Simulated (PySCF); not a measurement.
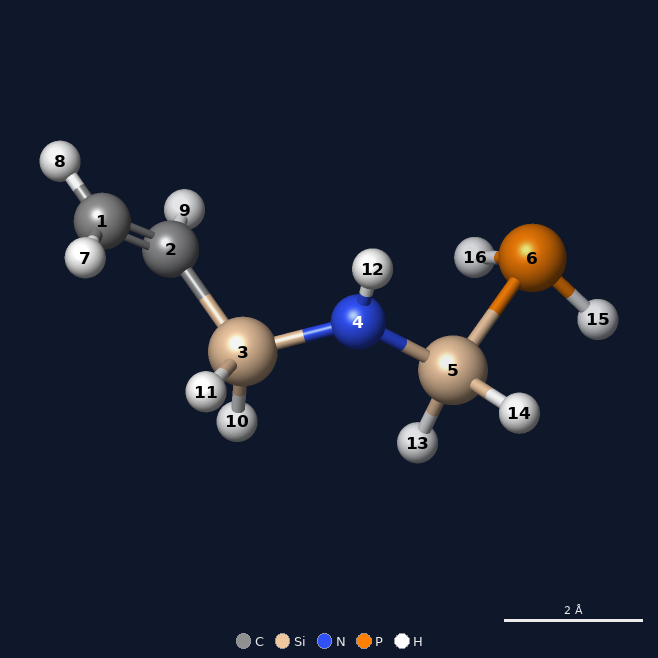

Numbered structure. The computed structure is the end point of a PBE0-D3(BJ)/def2-SVP optimisation. No frequency run is at hand to confirm it as a minimum.

Question: What is the geometry at C2?

Answer: C2 has 3 neighbours (C1 at 1.34, Si3 at 1.87, H9 at 1.10 Å); the arrangement is trigonal planar.

Question: Describe the coordination of atom 1.

Answer: C1 has 3 neighbours (C2 at 1.34, H7 at 1.10, H8 at 1.10 Å); the arrangement is trigonal planar.

Question: What is the geometry at Si3?

Answer: Si3 has 4 neighbours (C2 at 1.87, N4 at 1.74, H10 at 1.49, H11 at 1.50 Å); the arrangement is tetrahedral.

Question: Describe the coordination of atom 5.

Answer: Si5 has 4 neighbours (N4 at 1.74, P6 at 2.27, H13 at 1.49, H14 at 1.50 Å); the arrangement is tetrahedral.

Question: What is the dihedral angle C1–C2–Si3–N4?

Answer: 121° in size, that is anticlinal.

Timing: the PBE0-D3(BJ)/def2-SVP geometry optimisation behind this (16 atoms in its input) took 2.4 min of wall time on one thread (processor not recorded).
